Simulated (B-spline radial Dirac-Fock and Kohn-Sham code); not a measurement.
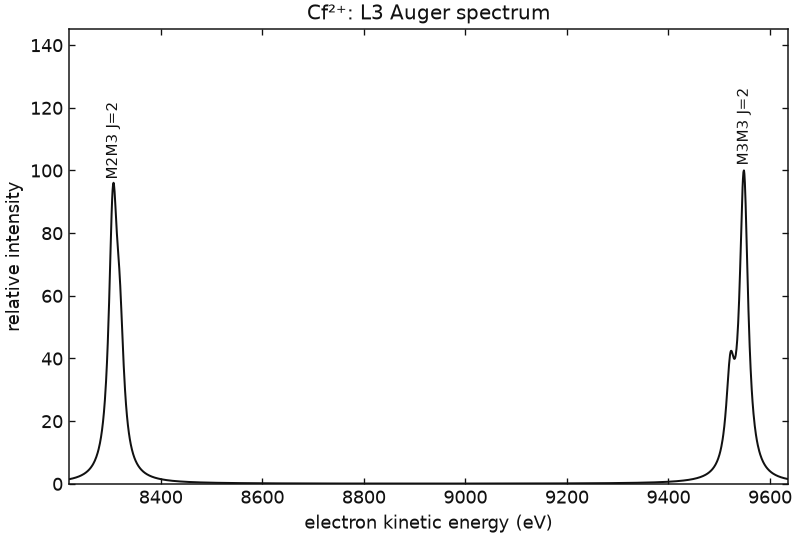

The Auger multiplet of an L3 hole with both final holes in M23, lines labelled by the leading pair of holes and J, broadened by 20 eV full width. Kinetic energies count from the vacuum level; very weak lines are left out. Lines are named by their largest jj component, which in light atoms can differ from the customary names. Species: the ion Cf²⁺ ([Rn] 5f10). The calculation used Dirac–Fock ΔSCF energies in intermediate coupling of the two holes, Coulomb rates, valence shells as spectators (a B-spline radial atomic code).

Which line is strongest?

Answer. L3-M3M3 J=2 at 9.549 keV, 39 % of the multiplet.

Which of the lines shown has the highest kinetic energy, and why?

Answer. L3-M3M3 J=2 at 9.549 keV: its two-hole final state is the least tightly bound of those shown, so the most energy is left to the electron.
